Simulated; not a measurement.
## Fe(100) / 4 layers Cr(100) / Fe(100): conductance against the span of the transmission's k-mesh

Aim: how far does the span of the transmission's k-mesh move the conductance of Fe(100) / 4 layers Cr(100) / Fe(100), and what does each rung cost?

Program: an electronic-structure code. Level of theory: plane-wave DFT, PBE, PAW files, collinear spin; ballistic transport by layer matching (Landauer), zero bias. Results are calculated unless marked as measured.

## 1. The structure

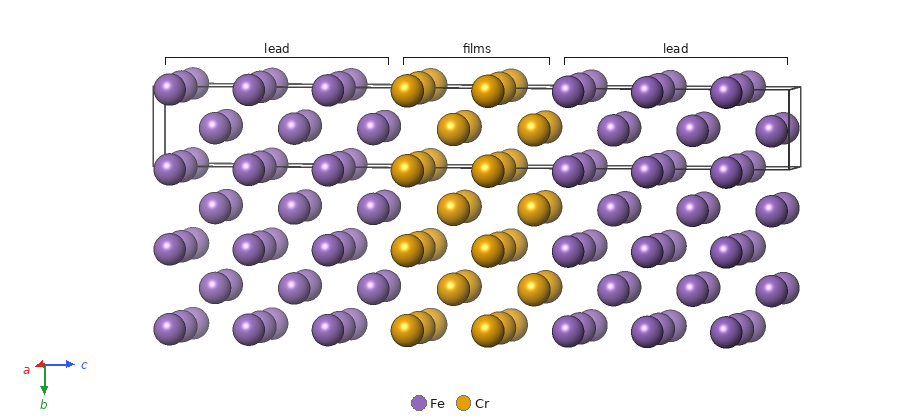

The cell as given, from the side, with the c axis across the page (iron purple, chromium orange). 2×3×1 cells are drawn. Some periodic images of atoms are drawn too.

The cell holds 16 atoms: 12 Fe and 4 Cr. Cell: a = 2.866 Å, b = 2.866 Å, c = 23.037 Å, α = 90.0°, β = 90.0°, γ = 90.0°. It derives from Fe and Cr. Regions: lead, 12 atoms (12 Fe); films, 4 atoms (4 Cr). The structure is stacked along c, and the current runs across the ab planes.

Structure file:

```cif
data_structure
_symmetry_space_group_name_H-M 'P 1'
_symmetry_Int_Tables_number 1
_cell_length_a 2.8665
_cell_length_b 2.8665
_cell_length_c 23.0370
_cell_angle_alpha 90.000
_cell_angle_beta 90.000
_cell_angle_gamma 90.000
_cell_volume 189.29
loop_
_atom_site_label
_atom_site_type_symbol
_atom_site_fract_x
_atom_site_fract_y
_atom_site_fract_z
_atom_site_occupancy
Fe1 Fe 0.00000 0.00000 0.03111 1
Fe2 Fe 0.50000 0.50000 0.09332 1
Fe3 Fe 0.00000 0.00000 0.15554 1
Fe4 Fe 0.50000 0.50000 0.21775 1
Fe5 Fe 0.00000 0.00000 0.27997 1
Fe6 Fe 0.50000 0.50000 0.34218 1
Cr7 Cr 0.00000 0.00000 0.40497 1
Cr8 Cr 0.50000 0.50000 0.46832 1
Cr9 Cr 0.00000 0.00000 0.53168 1
Cr10 Cr 0.50000 0.50000 0.59503 1
Fe11 Fe 0.00000 0.00000 0.65782 1
Fe12 Fe 0.50000 0.50000 0.72003 1
Fe13 Fe 0.00000 0.00000 0.78225 1
Fe14 Fe 0.50000 0.50000 0.84446 1
Fe15 Fe 0.00000 0.00000 0.90668 1
Fe16 Fe 0.50000 0.50000 0.96889 1
```

## 2. Rung 1

This rung of a ladder sets the span of the transmission's k-mesh to 10 Å. Energies from -0.27 to 0.27 eV in steps of 0.036 eV cover the slope of the Fermi function at 300 K, so the program can form a conductance.

Contents of input.yaml:

```yaml
crystal:
  lattice:
    - [2.8665, 0.0, 0.0]
    - [0.0, 2.8665, 0.0]
    - [0.0, 0.0, 23.0370350028]
  atoms:
    - { symbol: Fe, position: [0.0, 0.0, 0.0311075188], spin: 3.0 }
    - { symbol: Fe, position: [0.5, 0.5, 0.0933225565], spin: 3.0 }
    - { symbol: Fe, position: [0.0, 0.0, 0.1555375941], spin: 3.0 }
    - { symbol: Fe, position: [0.5, 0.5, 0.2177526318], spin: 3.0 }
    - { symbol: Fe, position: [0.0, 0.0, 0.2799676694], spin: 3.0 }
    - { symbol: Fe, position: [0.5, 0.5, 0.3421827071], spin: 3.0 }
    - { symbol: Cr, position: [0.0, 0.0, 0.4049676694] }
    - { symbol: Cr, position: [0.5, 0.5, 0.4683225565] }
    - { symbol: Cr, position: [0.0, 0.0, 0.5316774435] }
    - { symbol: Cr, position: [0.5, 0.5, 0.5950323306] }
    - { symbol: Fe, position: [0.0, 0.0, 0.6578172929], spin: 3.0 }
    - { symbol: Fe, position: [0.5, 0.5, 0.7200323306], spin: 3.0 }
    - { symbol: Fe, position: [0.0, 0.0, 0.7822473682], spin: 3.0 }
    - { symbol: Fe, position: [0.5, 0.5, 0.8444624059], spin: 3.0 }
    - { symbol: Fe, position: [0.0, 0.0, 0.9066774435], spin: 3.0 }
    - { symbol: Fe, position: [0.5, 0.5, 0.9688924812], spin: 3.0 }
magnetization:
  spin_polarized: true
kpoints:
  mp_grid: { grid: [11, 11, 2] }
hamiltonian:
  xc: pbe
scf:
  occupations: { method: fermi_dirac, width: 0.1 }
output:
  transmission: { leads: [[0, 1]], kmesh: [4, 4], e_range: [-0.27, 0.27], de: 0.036 }
```

Started as:

```bash
> dft run input.yaml --threads 4 --pin off --max-ram 8192MiB --backend cpu --events-out ev --progress --plain --runs-dir out
```

Numbers of over 12 decimals in the logs are rounded to 6 here.

The log of the run:

```text
Engine: dft, x86_64-unknown-linux-gnu
Pseudopotentials: kind: paw
Pseudopotential: Fe, paw, valence charge 16, recommended cutoff 420 eV (normal), Fe.paw
Pseudopotential: Cr, paw, valence charge 14, recommended cutoff 420 eV (normal), Cr.paw
Functional definition: PBE
  parameter kappa = 0.804
  parameter beta = 0.066725
  exchange = pbe_x(kappa = kappa, mu = beta*pi^2/3)
  correlation = pbe_c(beta = beta)
Crystal: 16 atoms, lattice volume = 189.291 Å³
Basis set: ecut = 420 eV, 3697 PW (Γ)
Bands: 171, of which v1, the nominal top of the filled ones, is band 124 counted from 1 (123 counted from 0)
Symmetry: 16 space group operations
Space group: P4/nmm (ITA 129), of the structure as read, at distance tolerance 5.7e-5 Å
Magnetic group: BNS 129.411 (UNI 1071), of the structure as read, at distance tolerance 5.7e-5 Å
k-points: 42 of 242
Non-local potential: Fe, projectors of the file, l = 0: 3, l = 1: 2, l = 2: 3, l = 3: 1
Non-local potential: Cr, projectors of the file, l = 0: 3, l = 1: 2, l = 2: 3, l = 3: 1
PAW form: soft (Blöchl's): semilocal exchange-correlation on the pseudo side does not see the compensation charge
PAW one-centre angular grid: Fe, 590 points (default); XC on 64 Gauss nodes
PAW one-centre angular grid: Cr, 590 points (default); XC on 64 Gauss nodes
Initial density: superposition of atomic densities (chi_scale 0.1, normalization cell)
Starting moments: Σ|m| = 36 μB on 12 of 16 sites
Initial wavefunctions: pseudopotential atomic-orbital guess
Functional: x = pbe(κ = 0.804, μ = 0.219515), c = pbe(β = 0.066725)
SCF iter   1: F=—  HF=-67285.019102 eV  |F-HF|=—  |Δ(HF+E_count)|=         —  Δρ=1.16e-1 (↑1.16e-1 ↓7.59e-2)  dr2=5.78e1  dr2_m=5.11e0  M=25.803 μB ∫|m|=27.350 μB  β_m=0.30  ethr=3.10e-3  ⟨swp⟩=4.2  Hψ=40738  notcnv=0  defer=202
Mixer restart at iter 1: flushing history
preconditioner: auto → Kerker (q_TF=auto, 2.854 Å⁻¹)  [metal: Δε(μ)=0.004 eV  Ē_g=6.491 eV  σ=0.100 eV  W_gap=0.01  n_scr=72 (ndim 8)  ℏωp=29.6 eV  f_vac=0.000  D(μ)=12.30/eV (n_scr^D=144)]
spin=Collinear: Kerker preconditioning applied to the charge; magnetization (m = ρ↑ − ρ↓) channel mixes plain (no charge-response kernel on spin).
SCF iter   2: F=—  HF=-67274.032146 eV  |F-HF|=—  |Δ(HF+E_count)|=    1.10e1  Δρ=5.55e-2 (↑5.55e-2 ↓4.39e-2)  dr2=3.07e1  dr2_m=1.50e0  M=26.456 μB ∫|m|=28.672 μB  β_m=0.44  ethr=3.10e-3  ⟨swp⟩=2.9  Hψ=26403  notcnv=0  defer=1162
SCF iter   3: F=—  HF=-67274.963496 eV  |F-HF|=—  |Δ(HF+E_count)|=   9.31e-1  Δρ=1.74e-2 (↑1.50e-2 ↓1.74e-2)  dr2=9.05e0  dr2_m=2.25e-1  M=26.373 μB ∫|m|=29.275 μB  β_m=0.58  ethr=3.10e-3  ⟨swp⟩=2.3  Hψ=24969  notcnv=0  defer=1134
[...]
E_kinetic    = 5563.263170
  E_local      = -32153.240485  (includes V_loc(G=0)·N_el)
  E_nonlocal   = 2937.984601
  E_hartree    = 13713.522264
  E_xc         = -1970.064339
  E_vxc        = -2529.835753  (∫ρ·V_xc dr)
  E_paw        = -21174.602227  (= ΣΔE_a)
  E_vpaw       = -4542.461436  (= ΣTr[D̂ρ^β])
  E_aug_tail   = 0.010822  (compensation charges beyond the density's cutoff)
  E_ewald      = -34192.972258
  E_smearing   = -0.499785  (= −TS)
  E_closure    = 0.000000  (closes the sum)
  Σ components = -67276.598236   (vs F -67276.598236, Δ=0.00e0)
--- Band table (eV; the first three rows and the last of 84) ---
  k-point 0 ↑: bands = [... 120 lower, 16.9300, 17.0388, 17.1498, 17.1498, 17.1559, 17.1802, 17.1802, 17.1895, ... 43 higher]
  k-point 1 ↑: bands = [... 120 lower, 16.9337, 17.0352, 17.1087, 17.1087, 17.1374, 17.1945, 17.2528, 17.2528, ... 43 higher]
  k-point 2 ↑: bands = [... 120 lower, 16.9045, 17.0035, 17.0184, 17.1008, 17.1157, 17.1319, 17.1815, 17.2649, ... 43 higher]
  k-point 41 ↓: bands = [... 120 lower, 19.5319, 19.5512, 19.5529, 19.5738, 19.5917, 19.6388, 19.6490, 19.7135, ... 43 higher]
--- Transmission ---
  basis      : 69 plane waves across, 31 finite elements along
  points     : 6, standing for a mesh of 4 x 4
  filling    : by the input's occupations and mesh, since the crystals that have channels conduct as metals do. If one of these is a semiconductor, that mesh has misplaced its level
  energies   : 16 from -0.270000 to 0.270000 eV about the Fermi level, 0.036000 eV apart; the leads are filled to 0.000000 eV, and channels, transmission and decay are at 0.018000 eV
  crystal 0  : Fe2, at the sites [0, 1], period 2.8665 Å, over 17.20 Å; its Hamiltonian steps by up to 51.2 meV: too much for a lead, lay more layers or, if its atoms are ordered, name the step of that order
    offset         : up to 0.0000 Å between an atom of the period and one for which it stands
    filled         : 106.6 meV under the level at which it is neutral
    channels       : 1.875000e0 up, 1.375000e0 down
    conductance    : 1.5007e15 S/m² at 300 K; may be off by some 0.0 % by where its bands' edges are placed, 132.9 % from the k-mesh, 3.2 % from the distance to neutral
    slowest decay  : 0.0950 /Å at (0.5000, 0.2500)
  junction   : crystal 0 to crystal 0, 0.00 to 20.17 Å
    transmission   : 3.375060e-1 up, 7.967677e-1 down
    conductance    : 5.4764e14 S/m² at 300 K (1.3443e15 on every other point, 5.4263e14 on every other energy)
    error estimate : 0.9 % from the energy spacing and 0.1 % from band edges of the leads and from resonances (wavevectors taken as independent; lower de), 218.7 % from the k-mesh, 25.0 % from the steps of its leads' Hamiltonians or their offsets (lay more layers), 27.7 % from the distance to neutral
    resistance     : 8.0221e-4 Ω µm² beyond half of each lead's own
Error: SIGTERM received: cancelled ahead of the end of the searches for a lower state and the checks behind the self-consistent cycle: the result that stood is reported, with what was made of it, and may lie above the state on which the run would have ended. A resume of <dir> goes on from the state saved last, or from a result that was left at `state.next`, and makes the searches and checks that nothing else bars: give the resume the same folder of runs
Name the folder of runs with --runs-dir
[key lines of the parts left out:]
SCF converged after 20 iterations
Magnetization: 26.1790 μB (137.0895 up, 110.9105 down)
Free energy (F): -67276.598236 eV
Fermi energy:    18.002863 eV
```

Elapsed: 2.4 min, on 4 threads of Intel Xeon Platinum 8488C (Sapphire Rapids), shared host; peak memory 2.6 GiB.

In the SCF lines HF is the Harris–Foulkes energy and dr2 the Hartree energy of the density residual, in eV; the loop may stop once dr2 is under the threshold and the program's other checks hold. Hψ counts applications of the Hamiltonian.

The run was cut off at its time limit.

The program's message: “Error: SIGTERM received: cancelled ahead of the end of the searches for a lower state and the checks behind the self-consistent cycle: the result that stood is reported, with what was made of it, and …”

## 3. Rung 2

This rung of a ladder sets the span of the transmission's k-mesh to 20 Å.

Changes to input.yaml since step 2:

```diff
@@ -31,2 +31,2 @@
 output:
-  transmission: { leads: [[0, 1]], kmesh: [4, 4], e_range: [-0.27, 0.27], de: 0.036 }
+  transmission: { leads: [[0, 1]], kmesh: [8, 8], e_range: [-0.27, 0.27], de: 0.036 }
```

The log of the run:

```text
Engine: dft, x86_64-unknown-linux-gnu
Pseudopotentials: kind: paw
Pseudopotential: Fe, paw, valence charge 16, recommended cutoff 420 eV (normal), Fe.paw
Pseudopotential: Cr, paw, valence charge 14, recommended cutoff 420 eV (normal), Cr.paw
Functional definition: PBE
  parameter kappa = 0.804
  parameter beta = 0.066725
  exchange = pbe_x(kappa = kappa, mu = beta*pi^2/3)
  correlation = pbe_c(beta = beta)
Crystal: 16 atoms, lattice volume = 189.291 Å³
Basis set: ecut = 420 eV, 3697 PW (Γ)
Bands: 171, of which v1, the nominal top of the filled ones, is band 124 counted from 1 (123 counted from 0)
Symmetry: 16 space group operations
Space group: P4/nmm (ITA 129), of the structure as read, at distance tolerance 5.7e-5 Å
Magnetic group: BNS 129.411 (UNI 1071), of the structure as read, at distance tolerance 5.7e-5 Å
k-points: 42 of 242
Non-local potential: Fe, projectors of the file, l = 0: 3, l = 1: 2, l = 2: 3, l = 3: 1
Non-local potential: Cr, projectors of the file, l = 0: 3, l = 1: 2, l = 2: 3, l = 3: 1
PAW form: soft (Blöchl's): semilocal exchange-correlation on the pseudo side does not see the compensation charge
PAW one-centre angular grid: Fe, 590 points (default); XC on 64 Gauss nodes
PAW one-centre angular grid: Cr, 590 points (default); XC on 64 Gauss nodes
Initial density: superposition of atomic densities (chi_scale 0.1, normalization cell)
Starting moments: Σ|m| = 36 μB on 12 of 16 sites
Initial wavefunctions: pseudopotential atomic-orbital guess
Functional: x = pbe(κ = 0.804, μ = 0.219515), c = pbe(β = 0.066725)
SCF iter   1: F=—  HF=-67285.019102 eV  |F-HF|=—  |Δ(HF+E_count)|=         —  Δρ=1.16e-1 (↑1.16e-1 ↓7.59e-2)  dr2=5.78e1  dr2_m=5.11e0  M=25.803 μB ∫|m|=27.350 μB  β_m=0.30  ethr=3.10e-3  ⟨swp⟩=4.2  Hψ=40738  notcnv=0  defer=202
Mixer restart at iter 1: flushing history
preconditioner: auto → Kerker (q_TF=auto, 2.854 Å⁻¹)  [metal: Δε(μ)=0.004 eV  Ē_g=6.491 eV  σ=0.100 eV  W_gap=0.01  n_scr=72 (ndim 8)  ℏωp=29.6 eV  f_vac=0.000  D(μ)=12.30/eV (n_scr^D=144)]
spin=Collinear: Kerker preconditioning applied to the charge; magnetization (m = ρ↑ − ρ↓) channel mixes plain (no charge-response kernel on spin).
SCF iter   2: F=—  HF=-67274.032146 eV  |F-HF|=—  |Δ(HF+E_count)|=    1.10e1  Δρ=5.55e-2 (↑5.55e-2 ↓4.39e-2)  dr2=3.07e1  dr2_m=1.50e0  M=26.456 μB ∫|m|=28.672 μB  β_m=0.44  ethr=3.10e-3  ⟨swp⟩=2.9  Hψ=26403  notcnv=0  defer=1162
SCF iter   3: F=—  HF=-67274.963496 eV  |F-HF|=—  |Δ(HF+E_count)|=   9.31e-1  Δρ=1.74e-2 (↑1.50e-2 ↓1.74e-2)  dr2=9.05e0  dr2_m=2.25e-1  M=26.373 μB ∫|m|=29.275 μB  β_m=0.58  ethr=3.10e-3  ⟨swp⟩=2.3  Hψ=24969  notcnv=0  defer=1134
[...]
E_kinetic    = 5563.263170
  E_local      = -32153.240485  (includes V_loc(G=0)·N_el)
  E_nonlocal   = 2937.984601
  E_hartree    = 13713.522264
  E_xc         = -1970.064339
  E_vxc        = -2529.835753  (∫ρ·V_xc dr)
  E_paw        = -21174.602227  (= ΣΔE_a)
  E_vpaw       = -4542.461436  (= ΣTr[D̂ρ^β])
  E_aug_tail   = 0.010822  (compensation charges beyond the density's cutoff)
  E_ewald      = -34192.972258
  E_smearing   = -0.499785  (= −TS)
  E_closure    = 0.000000  (closes the sum)
  Σ components = -67276.598236   (vs F -67276.598236, Δ=0.00e0)
--- Band table (eV; the first three rows and the last of 84) ---
  k-point 0 ↑: bands = [... 120 lower, 16.9300, 17.0388, 17.1498, 17.1498, 17.1559, 17.1802, 17.1802, 17.1895, ... 43 higher]
  k-point 1 ↑: bands = [... 120 lower, 16.9337, 17.0352, 17.1087, 17.1087, 17.1374, 17.1945, 17.2528, 17.2528, ... 43 higher]
  k-point 2 ↑: bands = [... 120 lower, 16.9045, 17.0035, 17.0184, 17.1008, 17.1157, 17.1319, 17.1815, 17.2649, ... 43 higher]
  k-point 41 ↓: bands = [... 120 lower, 19.5319, 19.5512, 19.5529, 19.5738, 19.5917, 19.6388, 19.6490, 19.7135, ... 43 higher]
--- Transmission ---
  basis      : 69 plane waves across, 31 finite elements along
  points     : 15, standing for a mesh of 8 x 8
  filling    : by the input's occupations and mesh, since the crystals that have channels conduct as metals do. If one of these is a semiconductor, that mesh has misplaced its level
  energies   : 16 from -0.270000 to 0.270000 eV about the Fermi level, 0.036000 eV apart; the leads are filled to 0.000000 eV, and channels, transmission and decay are at 0.018000 eV
  crystal 0  : Fe2, at the sites [0, 1], period 2.8665 Å, over 17.20 Å; its Hamiltonian steps by up to 51.2 meV: too much for a lead, lay more layers or, if its atoms are ordered, name the step of that order
    offset         : up to 0.0000 Å between an atom of the period and one for which it stands
    filled         : 12.0 meV over the level at which it is neutral
    channels       : 1.843750e0 up, 8.437500e-1 down
    conductance    : 1.2642e15 S/m² at 300 K; may be off by some 0.0 % by where its bands' edges are placed, 23.6 % from the k-mesh, 1.4 % from the distance to neutral
    slowest decay  : 0.0694 /Å at (0.5000, 0.1250)
  junction   : crystal 0 to crystal 0, 0.00 to 20.17 Å
    transmission   : 3.125246e-1 up, 5.568080e-1 down
    conductance    : 4.2602e14 S/m² at 300 K (5.4764e14 on every other point, 4.2438e14 on every other energy)
    error estimate : 0.4 % from the energy spacing and 0.0 % from band edges of the leads and from resonances (wavevectors taken as independent; lower de), 39.2 % from the k-mesh, 45.8 % from the steps of its leads' Hamiltonians or their offsets (lay more layers), 0.8 % from the distance to neutral
    resistance     : 9.5972e-4 Ω µm² beyond half of each lead's own
Error: SIGTERM received: cancelled ahead of the end of the searches for a lower state and the checks behind the self-consistent cycle: the result that stood is reported, with what was made of it, and may lie above the state on which the run would have ended. A resume of <dir> goes on from the state saved last, or from a result that was left at `state.next`, and makes the searches and checks that nothing else bars: give the resume the same folder of runs
Name the folder of runs with --runs-dir
[key lines of the parts left out:]
SCF converged after 20 iterations
Magnetization: 26.1790 μB (137.0895 up, 110.9105 down)
Free energy (F): -67276.598236 eV
Fermi energy:    18.002863 eV
```

Run time: 3.3 min. Hardware: 4 threads; peak memory 2.6 GiB.

The run was cut off at the time limit after its SCF cycle had converged; no result of it is taken.

The program's message: “Error: SIGTERM received: cancelled ahead of the end of the searches for a lower state and the checks behind the self-consistent cycle: the result that stood is reported, with what was made of it, and …”

(Part 1 of 2 ends here.)

[Logs are printed without paths, hosts, clocks, repeated set-up lines and the standing remarks that a program may print on its own settings, such as how far it seeks lower states.]

[Hosts, paths, dates, database ids (printed as entryN), source tags and the programs' standing remarks are cut or masked in the printed files.]
